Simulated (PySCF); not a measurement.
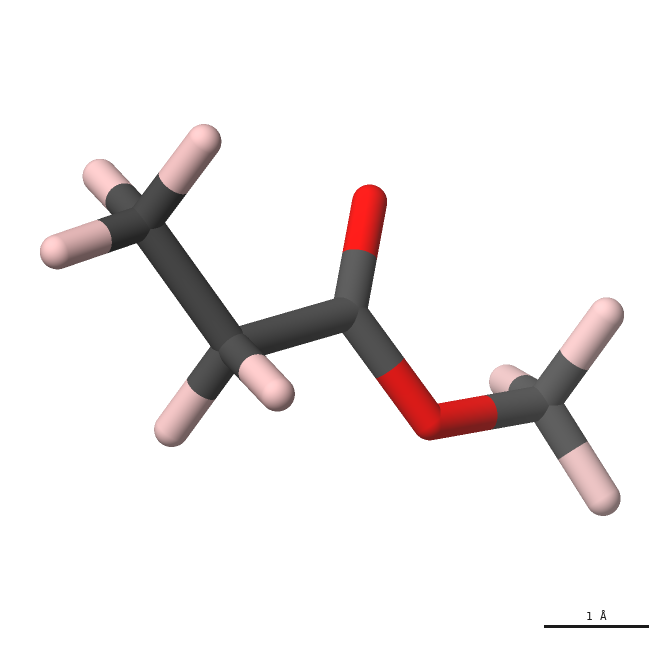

The picture shows a molecular structure as a stick model. Colours: carbon dark grey, oxygen red, hydrogen pink.

The geometry was computed by an optimisation with PBE0-D3(BJ)/def2-SVP. No frequency run is at hand to confirm it as a minimum.

> Give the formula.

C4H8O2, 14 atoms: 4 carbon, 8 hydrogen and 2 oxygen.

> Write the SMILES.

CCC(=O)OC

The parts below concern this one geometry. Atoms keep their numbers from picture to picture.

Geometry

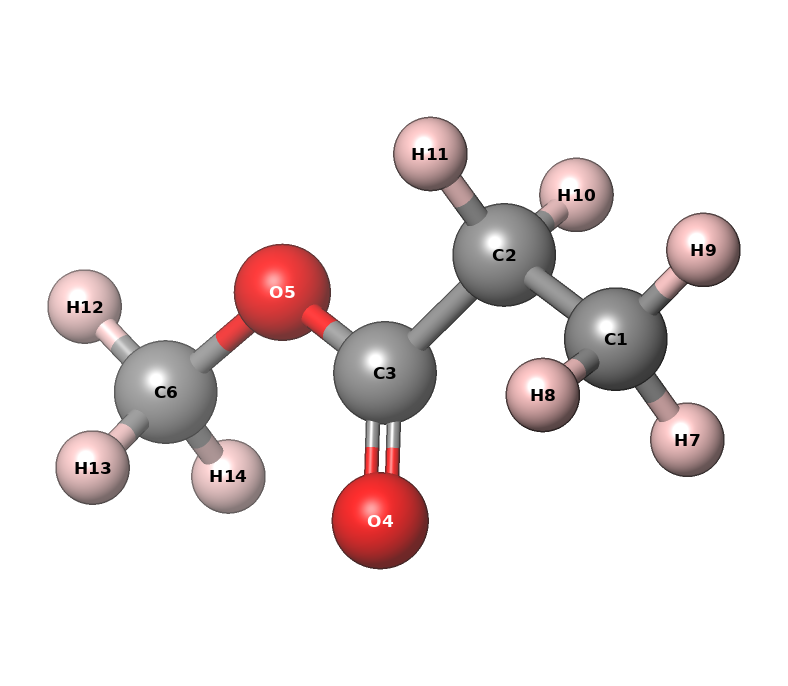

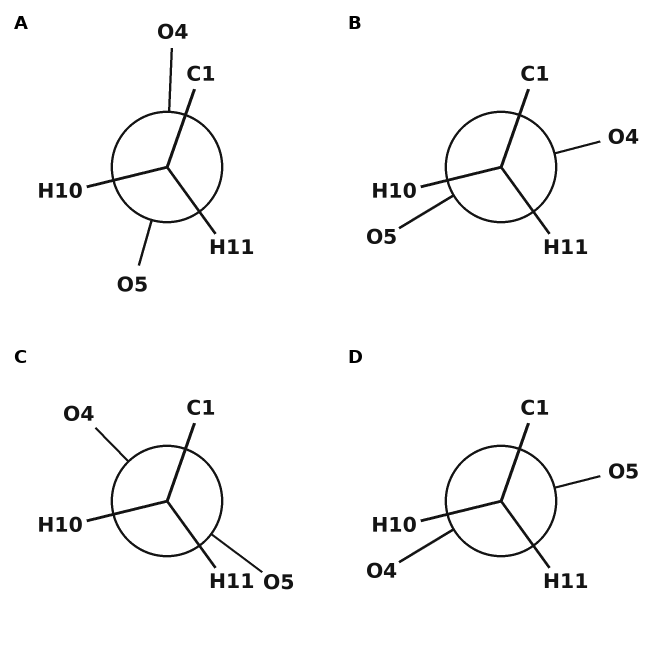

Distant atoms are faded towards the background colour. Bonds that would overlap in a projection are set slightly apart. No frequency run is at hand to confirm it as a minimum.

> Which Newman projection shows the view along C2–C3, with C2 in front?

A. The torsion angle C1–C2–C3–O5 is 176°, antiperiplanar (anti).

Electronic properties

No frequency run is at hand to confirm it as a minimum. Properties computed with PBE0/STO-3G, gas phase (PySCF 2.14.0).

Computed properties:

- dipole moment: 1.10 D
- HOMO energy (Kohn–Sham orbital): −4.23 eV
- LUMO energy (Kohn–Sham orbital): 3.90 eV
- HOMO–LUMO gap: 8.13 eV

Bond orders

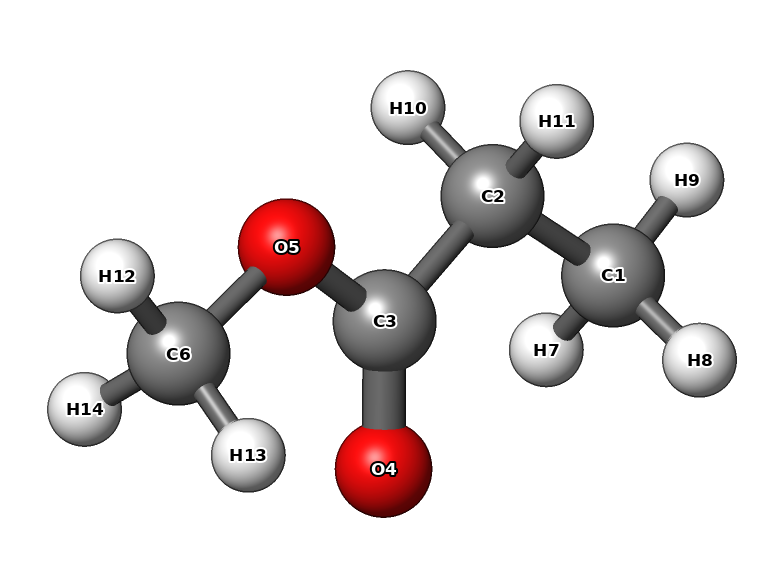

The thickness of each stick grows with its Mayer bond order. No frequency run is at hand to confirm it as a minimum. Computed with PBE0/def2-TZVP (PySCF 2.14.0).

> Which bond has the highest Mayer bond order?

C3–O4, 2.02, at a length of 1.203 Å.

List the Mayer bond orders of C1–C2, C1–H7, C1–H8, C1–H9, C2–C3, C2–H10, C2–H11, C3–O4, C3–O5, O5–C6, C6–H12, C6–H13, C6–H14. Atoms whose distances differ by more than 0.02 Å in this geometry are listed apart.

| bond | Mayer order | length (Å) |
| --- | --- | --- |
| C1–C2 | 1.03 | 1.515 |
| C1–H7 | 0.96 | 1.099 |
| C1–H8 | 0.97 | 1.100 |
| C1–H9 | 0.97 | 1.099 |
| C2–C3 | 1.02 | 1.506 |
| C2–H10 | 0.93 | 1.104 |
| C2–H11 | 0.94 | 1.102 |
| C3–O4 | 2.02 | 1.203 |
| C3–O5 | 1.19 | 1.340 |
| O5–C6 | 0.92 | 1.416 |
| C6–H12 | 0.96 | 1.096 |
| C6–H13 | 0.97 | 1.100 |
| C6–H14 | 0.97 | 1.101 |

NMR shielding

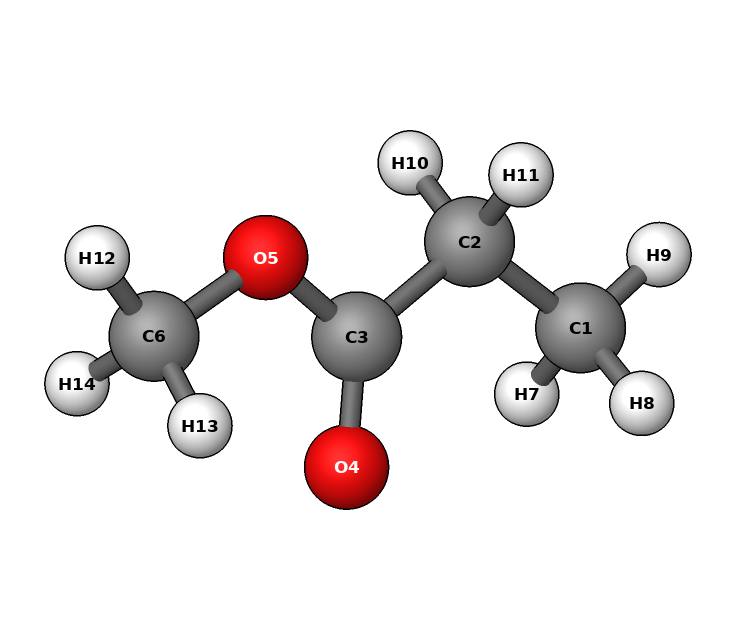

No frequency run is at hand to confirm it as a minimum. Properties computed with GIAO PBE0/6-311+G(2d,p) NMR shielding, non-relativistic, gas phase (PySCF 2.14.0). Principal shieldings σ11 ≤ σ22 ≤ σ33, span Ω = σ33 − σ11, skew κ = 3(σiso − σ22)/Ω.

> Which O atom has the most anisotropic shielding?

O4, with a span of 716 ppm.

Give the shielding tensors of the O atoms.

```csv
atom,σ11,σ22,σ33,σiso,Ω,κ
O4,−384.1,−208.3,332.0,−86.8,716.1,0.51
O5,−32.8,227.9,259.2,151.4,291.9,−0.79
```

Shieldings and span in ppm.

Wall times with 14 atoms in the input: PBE0/STO-3G NMR shielding, 3.1 s; PBE0/6-311+G(2d,p) NMR shielding, 23 s; PBE0/def2-TZVP NMR shielding, 27 s; PBE0-D3(BJ)/def2-SVP geometry optimisation, 51 s. They ran on one thread (processor not recorded). Each time covers all that its run computed.
